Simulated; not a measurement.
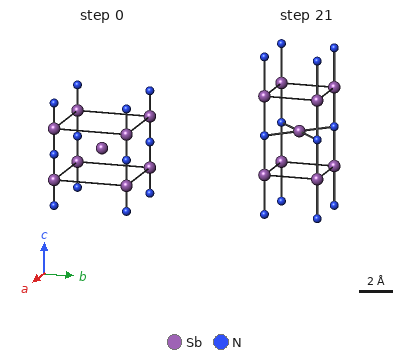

The structure of a crystal of Sb₂N (a generated structure, set up in P4/mmm) (coarse preliminary run) before (left) and after (right) a relaxation, at one scale.

The picture is a ball-and-stick view of the cell of the calculation, seen slightly off an axis.

The calculation used an electronic-structure code, DFT PBE, scalar-relativistic, plane waves, PAW. Settings: plane-wave cutoff 420 eV; k-point mesh 4 × 4 × 6; occupations gaussian; smearing width 0.1 eV; no spin polarisation; cell and atoms relaxed; force threshold 0.04 eV/Å; at most 70 steps.

Summarise the run.

After 18 accepted moves (21 points after the start) the energy has fallen by 2347 meV per atom. All forces vanish by symmetry, so only the cell relaxes. Pressure: 37.92 GPa at the start and 0.00 GPa at the end. At 3 points the geometry stayed and the basis and grid were re-selected for the new cell (energy shift of 129 meV per atom at most each time). The atoms keep their places relative to the cell (all moves are under 0.005 Å). The volume changes by −18.4 %, with a = b 4.672 → 3.405 Å (−27.1 %), c 3.252 → 4.996 Å (+53.6 %). Near-neighbour distances that change, for instance: N–Sb 3.303 → 2.408 Å, N–Sb 1.626 → 2.498 Å. New near contacts form: N–Sb (3.30 → 2.41 Å). The space group stays P4/mmm (No. 123).

The PBE cell relaxation behind this (3 atoms in its input) needed 40 s on one thread of Arm Neoverse V2, with a peak memory of 0.33 GiB. The command was `dft run input.yaml --threads 1 --pin off --max-ram 2048MiB --backend cpu --events-out ev --progress --plain --runs-dir out`. The host was shared, so the time is rough. The program was a development build.
